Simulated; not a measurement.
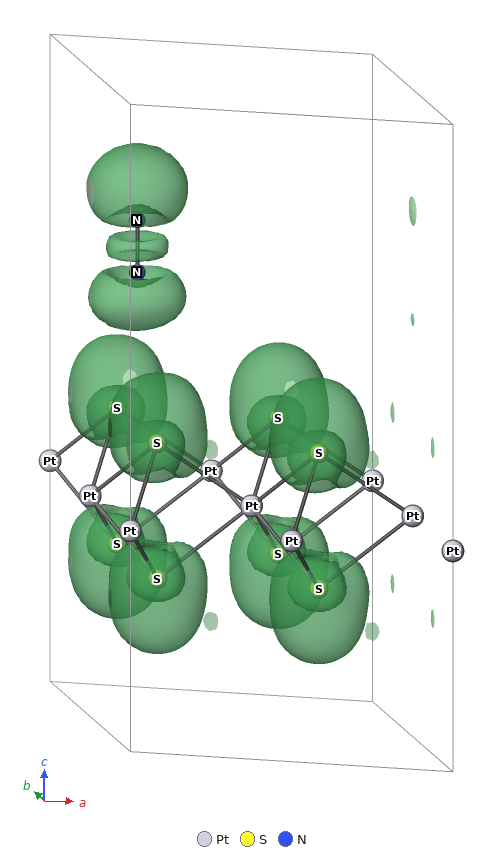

Pt₂S₄N (slab). Isosurface of the electron localisation function at 0.75 (green), seen slightly off an axis. Only the valence region is drawn (cores and ρ < 0.01 e/Å³ removed). Sticks mark near contacts.

Not relaxed (largest force 0.3 eV/Å).

All numbers below come from DFT PBE+D3(BJ), scalar-relativistic, plane waves, PAW.

Core electrons are frozen (PAW), and the valence fields are smoothed inside the atomic spheres.

```xyz
14
Lattice="6.8566 0.0000 0.0000 -3.4283 5.9380 0.0000 0.0000 0.0000 21.1350" Properties=species:S:1:pos:R:3 pbc="T T T"
Pt    0.0000    0.0000    5.4175
Pt   -1.7141    2.9690    5.4175
Pt    3.4283    0.0000    5.4175
Pt    1.7141    2.9690    5.4175
S     0.0000    1.9793    6.8351
S    -1.7141    4.9483    6.8351
S     3.4283    1.9793    6.8351
S     1.7142    4.9483    6.8351
S     0.0000    1.9793    4.0000
S    -1.7141    4.9483    4.0000
S     3.4283    1.9793    4.0000
S     1.7142    4.9483    4.0000
N    -0.8570    3.4638   10.0351
N    -0.8570    3.4638   11.1350
```

Q: Describe the localisation domains.

A: The ELF exceeds this value in one region between bonded N–N atoms, two lobes on N, pointing away from the bonds (lone pairs) and eight regions wrapped around S (the valence shell of each), counted in one cell of 14 atoms. Counts are for one cell; the picture repeats the cell along the surface. Along the contacts the grid gives the following. N–N (1.10 Å): the ELF peaks at about 0.85 between the atoms. Pt–S (2.43 Å): the ELF peaks at about 0.85 in the valence shell of S, 0.8 Å from its nucleus, and is about 0.40 at the midpoint.

Run time: the PBE+D3(BJ) single point behind this (14 atoms in its input) took 45 s of wall time on one thread of Intel Xeon 6975P-C (Granite Rapids), with a peak memory of 1.2 GiB. Command: `dft run input.yaml --threads 1 --pin off --max-ram 3072MiB --backend cpu --events-out ev --progress --plain --runs-dir out`. The host was shared with other jobs. The program was a development build.
